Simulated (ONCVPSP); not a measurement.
**Run report: Er, pseudopotential generation**

- system: erbium (Er, Z = 68), core [Kr], reference valence 4d10 4f12 5s2 5p6 (an ion of charge +2), valence charge 32.
- method: ONCV potential, PBE, scalar-relativistic, made with ONCVPSP 4.0.1

**The program's output (extracts)**
```
ONCVPSP  (Optimized Norm-Conservinng Vanderbilt PSeudopotential)
scalar-relativistic version 4.0.1

#   n    l    f        energy (Ha)
    1    0    2.00    -2.1090985E+03
    2    0    2.00    -3.5475338E+02
    2    1    6.00    -3.1379681E+02
    3    0    2.00    -7.9890719E+01
    3    1    6.00    -6.7434386E+01
    3    2   10.00    -5.1854945E+01
    4    0    2.00    -1.6178879E+01
    4    1    6.00    -1.2083745E+01
    4    2   10.00    -6.6011308E+00
    4    3   12.00    -6.4079225E-01
    5    0    2.00    -2.4373330E+00
    5    1    6.00    -1.4983717E+00

Reference configufation results
  iterations    26
  all-electron total energy (Ha)   -1.30856947D+04

Begin loop to  construct optimized pseudo wave functions
and semi-local pseudopoentials for all angular momenta

WARNING wellstate: moderately localized bound state found for n= 6 l=  0
WARNING scattering state with energy  0.05000000
WARNING will be used for the first projector

   Wellstate for l =  0  n =  7
     eigenvalue =   0.0500
     asymptotic potential =   0.5500
     half-point radius =  5.5573

Calculating optimized projector #   1

 for l=   0

    Fraction of norm inside rc  0.953993
    Optimizing pswf for qcut=   7.29 a_B^-1,  ecut=  26.60 Ha
    Residual kinetic energy error=  5.67D-08 Ha

    Energy error per electron        Cutoff
         Ha          eV             Ha
         0.01000     0.27211       12.07
         0.00100     0.02721       16.09
         0.00010     0.00272       19.21
         0.00001     0.00027       21.89

Calculating optimized projector #   2

 for l=   0

    Fraction of norm inside rc  0.071527
    Optimizing pswf for qcut=   7.29 a_B^-1,  ecut=  26.60 Ha
    Residual kinetic energy error=  2.50D-08 Ha

    Energy error per electron        Cutoff
         Ha          eV             Ha
         0.01000     0.27211        9.34
         0.00100     0.02721       14.35
         0.00010     0.00272       18.09
         0.00001     0.00027       21.21

Calculating optimized projector #   1

 for l=   1

    Fraction of norm inside rc  0.638627
    Optimizing pswf for qcut=   4.70 a_B^-1,  ecut=  11.04 Ha
    Residual kinetic energy error=  6.23D-03 Ha

    Energy error per electron        Cutoff
         Ha          eV             Ha
         0.01000     0.27211        6.78
         0.00100     0.02721       45.23
         0.00010     0.00272       57.31
         0.00001     0.00027       77.80

WARNING wellstate: negative energy specified for n= 5 l=  2
WARNING scattering state with energy  0.25000000
WARNING will be used for the first projector

   Wellstate for l =  2  n =  6
     eigenvalue =   0.2500
     asymptotic potential =   0.7500
     half-point radius =  4.1424

Calculating optimized projector #   1

 for l=   2

    Fraction of norm inside rc  0.736291
    Optimizing pswf for qcut=  20.92 a_B^-1,  ecut= 218.87 Ha
    Residual kinetic energy error=  2.77D-08 Ha

    Energy error per electron        Cutoff
         Ha          eV             Ha
         0.01000     0.27211      112.46
         0.00100     0.02721      137.19
         0.00010     0.00272      159.40
         0.00001     0.00027      178.51

Calculating optimized projector #   2

 for l=   2

    Fraction of norm inside rc  0.012069
    Optimizing pswf for qcut=  20.92 a_B^-1,  ecut= 218.87 Ha
    Residual kinetic energy error=  3.25D-08 Ha

    Energy error per electron        Cutoff
         Ha          eV             Ha
         0.01000     0.27211       75.55
         0.00100     0.02721      106.08
         0.00010     0.00272      133.68
         0.00001     0.00027      159.06

Calculating optimized projector #   1

 for l=   3

    Fraction of norm inside rc  0.714611
    Optimizing pswf for qcut=  18.50 a_B^-1,  ecut= 171.06 Ha
    Residual kinetic energy error=  8.48D-06 Ha

    Energy error per electron        Cutoff
         Ha          eV             Ha
         0.01000     0.27211      125.88
         0.00100     0.02721      143.13
         0.00010     0.00272      156.53
         0.00001     0.00027      169.86

Construct Vanderbilt / Kleinmman-Bylander projectors

B matrix Hermiticity error, ll=   0
   1   2   -2.3074E-04

  Orthonormal projector coefficients  2.8269E+01  1.3035E+00

B matrix Hermiticity error, ll=   2
   1   2   -1.3612E-03

  Orthonormal projector coefficients  1.1778E+01  1.7443E+00

Model core correction analysis
  based on d2Exc/dn_idn_j

d2excae - all-electron derivatives

   -3.179621D-02   -2.197950D-02   -6.223359D-03   -3.733826D-03
   -2.197956D-02   -1.960273D-02   -1.213771D-02   -9.170754D-03
   -6.223295D-03   -1.213752D-02   -2.609021D-02   -2.286185D-02
   -3.733801D-03   -9.170568D-03   -2.286178D-02   -2.373623D-02

d2excps - pseudofunction derivatives with no core correction

   -4.394481D-02   -3.090904D-02   -9.327502D-03   -4.605830D-03
   -3.090920D-02   -2.574134D-02   -1.422979D-02   -1.013326D-02
   -9.327498D-03   -1.422965D-02   -2.381140D-02   -2.169499D-02
   -4.605827D-03   -1.013309D-02   -2.169485D-02   -2.329068D-02

rms 2nd derivative error    4.900637E-03

rmatch, rhocmatch    0.3795  176.2724

Teter function model core charge with specified parameters

d2excps - pseudofunction derivatives with core correction

   -4.097454D-02   -2.989781D-02   -9.090724D-03   -4.563613D-03
   -2.989794D-02   -2.526181D-02   -1.416647D-02   -1.011995D-02
   -9.090714D-03   -1.416633D-02   -2.379899D-02   -2.169288D-02
   -4.563609D-03   -1.011978D-02   -2.169274D-02   -2.329060D-02

rms 2nd derivative error    4.166110E-03

Pseudoatom total energy -543.249748

Diagnostic tests using Vanderbilt-Kleinman-Bylander pseudopotentials
  1 or more projectors used as specified by nproj input data

   l    rcore       rmatch      e in        delta e   norm test  slope test

   0   2.0503532   2.1126064  -2.4373330  -0.0000003   1.0001385   1.0001306
   0   2.0503532   2.1126064   0.0500000   0.0000254   1.0001980   1.0001980

   1   1.6043956   1.6531086  -1.4983717  -0.0000093   0.9999975   1.0000164

   2   0.7027326   0.7240691  -6.6011308   0.0000477   1.0005696   1.0007321
   2   0.7027326   0.7240691   0.2500000   0.0006622   1.0012794   1.0012794

   3   0.9534263   0.9823744  -0.6407922   0.0000523   1.0000207   0.9999577

 Testing for bound ghosts
   n   l    E NL Schr. Eq   E Basis Diag.   E Cutoff

       0                      -34.152916     45.32  WARNING - GHOST(-)
   1   0       -2.437333       -2.437278     45.32

       1                      -16.960429     59.93  WARNING - GHOST(-)
   2   1       -1.498381       -1.498035     59.93

   3   2       -6.601083       -6.600349    898.43

   4   3       -0.640740       -0.628346    325.65

 Testing for highly-localized positive-energy ghosts
       l    <radius>/rc     E Basis Diag.   E Cutoff

       0        0.619992        3.603975     45.32  WARNING - GHOST(+)

Test configuration 0

   n   l     f        eae           eps        diff
   1   0  2.0000-2109.09845160
   2   0  2.0000 -354.75338343
   2   1  6.0000 -313.79680787
   3   0  2.0000  -79.89071923
   3   1  6.0000  -67.43438579
   3   2 10.0000  -51.85494456
   4   0  2.0000  -16.17887930
   4   1  6.0000  -12.08374539
   4   2 10.0000   -6.60113079   -6.60108306    4.77D-05
   4   3 12.0000   -0.64079225   -0.64073993    5.23D-05
   5   0  2.0000   -2.43733298   -2.43733324   -2.59D-07
   5   1  6.0000   -1.49837170   -1.49838097   -9.27D-06

    Total energies and differences
      AE_ref= -1.30856947D+04  AE_tst= -1.30856947D+04  dif=  0.00D+00
      PS_ref= -5.43249748D+02  PS_tst= -5.43249748D+02  dif=  1.82D-12
      PSP excitation error= -1.82D-12

Test configuration 1

   n   l     f        eae           eps        diff
   1   0  2.0000-2108.56997619
   2   0  2.0000 -354.22780503
   2   1  6.0000 -313.27089243
   3   0  2.0000  -79.36861949
   3   1  6.0000  -66.91222212
   3   2 10.0000  -51.33246577
   4   0  2.0000  -15.65544984
   4   1  6.0000  -11.55980146
   4   2 10.0000   -6.07649350   -6.07628463    2.09D-04
   4   3 12.0000   -0.11525825   -0.11476383    4.94D-04
   5   0  2.0000   -1.90586348   -1.90621591   -3.52D-04
   5   1  6.0000   -0.96958197   -0.96966071   -7.87D-05
   6   0  2.0000   -0.14079523   -0.14077825    1.70D-05

    Total energies and differences
      AE_ref= -1.30856947D+04  AE_tst= -1.30863697D+04  dif= -6.75D-01
      PS_ref= -5.43249748D+02  PS_tst= -5.43923955D+02  dif= -6.74D-01
      PSP excitation error= -7.87D-04

Test configuration 2

   n   l     f        eae           eps        diff
   1   0  2.0000-2108.81267531
   2   0  2.0000 -354.46951302
   2   1  6.0000 -313.51273759
   3   0  2.0000  -79.60899947
   3   1  6.0000  -67.15262835
   3   2 10.0000  -51.57299506
   4   0  2.0000  -15.89635261
   4   1  6.0000  -11.80091098
   4   2 10.0000   -6.31788778   -6.31771544    1.72D-04
   4   3 12.0000   -0.35717250   -0.35684278    3.30D-04
   5   0  2.0000   -2.15041542   -2.15064379   -2.28D-04
   5   1  6.0000   -1.21359491   -1.21367391   -7.90D-05
   6   0  1.0000   -0.33288333   -0.33291310   -2.98D-05

    Total energies and differences
      AE_ref= -1.30856947D+04  AE_tst= -1.30861342D+04  dif= -4.40D-01
      PS_ref= -5.43249748D+02  PS_tst= -5.43689263D+02  dif= -4.40D-01
      PSP excitation error=  6.93D-06

Test configuration 3

   n   l     f        eae           eps        diff
   1   0  2.0000-2109.77586516
   2   0  2.0000 -355.45009056
   2   1  6.0000 -314.49094874
   3   0  2.0000  -80.61211830
   3   1  6.0000  -68.15531605
   3   2 10.0000  -52.57366012
   4   0  2.0000  -16.88968925
   4   1  6.0000  -12.78961325
   4   2 10.0000   -7.29914630   -7.29817973    9.67D-04
   4   3 11.0000   -1.30239413   -1.29778265    4.61D-03
   5   0  2.0000   -3.01304861   -3.01551307   -2.46D-03
   5   1  6.0000   -2.03497551   -2.03360069    1.37D-03

    Total energies and differences
      AE_ref= -1.30856947D+04  AE_tst= -1.30847313D+04  dif=  9.63D-01
      PS_ref= -5.43249748D+02  PS_tst= -5.42289680D+02  dif=  9.60D-01
      PSP excitation error=  3.32D-03

Test configuration 4

   n   l     f        eae           eps        diff
   1   0  2.0000-2109.02296905
   2   0  2.0000 -354.66735013
   2   1  6.0000 -313.71225866
   3   0  2.0000  -79.79352127
   3   1  6.0000  -67.33744079
   3   2 10.0000  -51.75876281
   4   0  2.0000  -16.08554693
   4   1  6.0000  -11.99190406
   4   2 10.0000   -6.51102974   -6.50681118    4.22D-03
   4   3 12.0000   -0.54696277   -0.54557118    1.39D-03
   5   0  2.0000   -2.33742849   -2.33775270   -3.24D-04
   5   1  5.0000   -1.38193339   -1.38277196   -8.39D-04
   6   0  2.0000   -0.39152867   -0.39151539    1.33D-05

    Total energies and differences
      AE_ref= -1.30856947D+04  AE_tst= -1.30851996D+04  dif=  4.95D-01
      PS_ref= -5.43249748D+02  PS_tst= -5.42753216D+02  dif=  4.97D-01
      PSP excitation error= -1.46D-03
```

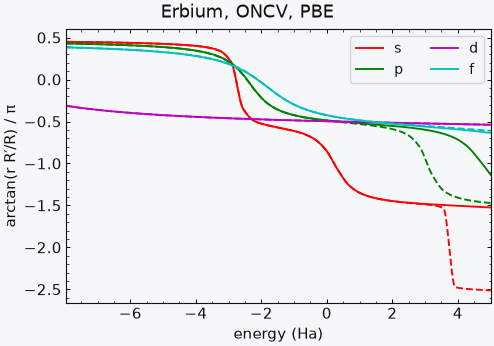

**Figure 1.** Unwrapped phase arctan(r R′/R) in units of π against energy, all-electron (solid) and pseudo (dashed); the pseudo phase is matched to the all-electron one at the reference energy. Here R(r) is the radial function. A near-vertical step is a level narrower than the spacing of the points behind the curves.

- Range over which the phases agree within 0.05 rad: s: up to about 3.4 Ha; p: up to about 1.4 Ha; d: over the whole range drawn; f: up to about 4.2 Ha.
- Ghost states: Going away from the reference energies, the phases part by more than π/2 in: s at about 3.7 Ha (above its reference energy, pseudo phase lower, at the flagged ghost); p at about 3.2 Ha (above its reference energy, pseudo phase lower). Such a step is either a state that only one of the two atoms has or an ordinary level shifted in energy. The separate test gives: GHOST(-) flagged for s at -929.3 eV, p at -461.5 eV; GHOST(+) flagged for s at 98.1 eV. The bound ghosts lie below the range of the plot.

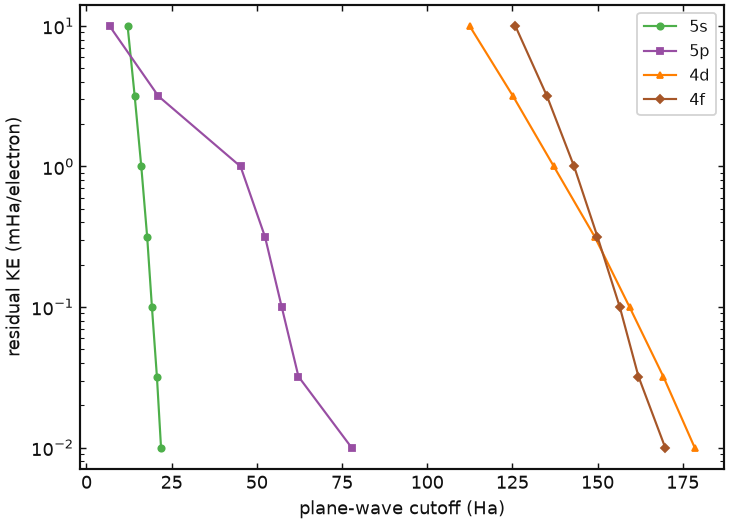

**Figure 2.** Residual kinetic energy of the pseudo-waves (the first of each channel, and further valence shells) beyond the plane-wave cutoff, as the generator prints it.

- Cutoffs for the occupied states: 143 Ha for 1 mHa and 159 Ha for 0.1 mHa per electron. The first is set by 4f.
- Cutoffs for 1 mHa per electron: 4f: 143 Ha; 4d: 137 Ha; 5p: 45 Ha; 5s: 16 Ha. The potential isn't sound: its ghost test gives GHOST(-) flagged for s at -929.3 eV, p at -461.5 eV; GHOST(+) flagged for s at 98.1 eV.

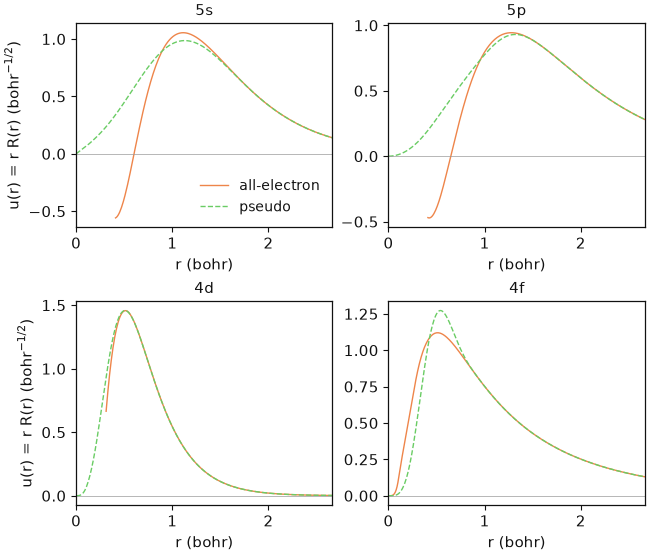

**Figure 3.** Pseudo-waves (dashed) against the all-electron radial functions (solid). The innermost oscillations of some all-electron curves aren't drawn. Reference configuration 4d10 4f12 5s2 5p6.

- Matching radii: 5s at 2.05 bohr; 5p at 1.60 bohr; 4d at 0.70 bohr; 4f at 0.95 bohr. The curves merge smoothly, so the plot gives these only roughly.
- Nodes of the pseudo-waves: 5s has no node; 5p has no node; 4d has no node; 4f has no node.
- Cutoffs needed: 143 Ha (loose) and 159 Ha (tight), as the cutoffs at which the residual kinetic energy of the hardest occupied pseudo-wave falls to 1 and 0.1 mHa per electron.

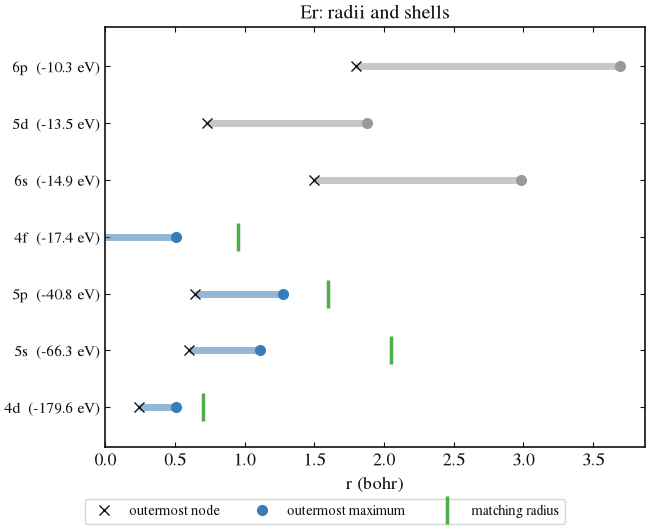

**Figure 4.** Outer shells of the all-electron reference atom: each bar runs from the outermost node (or the nucleus) to the outermost maximum of u(r); the tick is the radius chosen for the pseudo-wave. Shells without a tick have no pseudo-wave of their own. Levels, nodes and maxima are from ld1.x, scalar-relativistic.

- Radii against the shells: 4d: 0.70 bohr, outside the maximum; 5s: 2.05 bohr, outside the maximum; 5p: 1.60 bohr, outside the maximum; 4f: 0.95 bohr, outside the maximum.

**The input**
```
# ATOM AND REFERENCE CONFIGURATION
# atsym  z   nc   nv     iexc    psfile
  Er 68.00    8    4        4      upf
#
#   n    l    f
    1    0    2.00
    2    0    2.00
    2    1    6.00
    3    0    2.00
    3    1    6.00
    3    2   10.00
    4    0    2.00
    4    1    6.00
    4    2   10.00
    4    3   12.00
    5    0    2.00
    5    1    6.00
#
# PSEUDOPOTENTIAL AND OPTIMIZATION
# lmax
    3
#
#   l,   rc,      ep,       ncon, nbas, qcut
    0    2.05    0.00    3    7    7.30
    1    1.60    0.00    4    7    4.70
    2    0.70    0.00    4    9   20.90
    3    0.95    0.00    4    8   18.50
#
# LOCAL POTENTIAL
# lloc, lpopt,  rc(5),   dvloc0
    4    5    0.60    0.00
#
# VANDERBILT-KLEINMAN-BYLANDER PROJECTORs
# l, nproj, debl
    0    2    2.50
    1    1    1.60
    2    2    3.40
    3    1    1.10
#
# MODEL CORE CHARGE
# icmod, fcfact, rcfact
    3    2.75    1.15
#
# LOG DERIVATIVE ANALYSIS
# epsh1, epsh2, depsh
   -8.00    5.00    0.04
#
# OUTPUT GRID
# rlmax, drl
    6.00    0.01
#
# TEST CONFIGURATIONS
# ncnf
    4
# nvcnf
#   n    l    f
    5
    4    2   10.00
    4    3   12.00
    5    0    2.00
    5    1    6.00
    6    0    2.00
#
    5
    4    2   10.00
    4    3   12.00
    5    0    2.00
    5    1    6.00
    6    0    1.00
#
    4
    4    2   10.00
    4    3   11.00
    5    0    2.00
    5    1    6.00
#
    5
    4    2   10.00
    4    3   12.00
    5    0    2.00
    5    1    5.00
    6    0    2.00
#
```

Launched with:
```bash
oncvpsp.x < Er.dat > Er.out
```

**Results in brief**

- outcome: generated, with a ghost state
- cutoffs needed: 143 Ha and 159 Ha (the cutoffs at which the residual kinetic energy of the hardest occupied pseudo-wave falls to 1 and 0.1 mHa per electron)
- ghost test: GHOST(-) flagged for s at -929.3 eV, p at -461.5 eV; GHOST(+) flagged for s at 98.1 eV
- largest excitation error: +90 meV (all-electron minus pseudo) for 4d10 4f11 5s2 5p6, out of 4 test configurations
- rms error of d²Exc/dni dnj: 4.90 mHa without and 4.17 mHa with the model core
- clearest signs, in the scattering phases, of states that the all-electron atom lacks: s near 3.6 Ha
- range over which the phases arctan(r R′/R) at the test radius agree within 0.05 rad (a looser test near the poles than one of phase shifts): s: up to about 3.4 Ha; p: up to about 1.4 Ha; d: over the whole range computed; f: up to about 4.2 Ha
- hardware: 1 CPU thread, shared host
- wall time: 5.6 s

**Remarks**

The potential has a bound ghost state, so it can't be used as it stands. Warnings of the program, in the generation or the tests: wellstate: moderately localized bound state found for n= 6 l= 0; wellstate: negative energy specified for n= 5 l= 2.
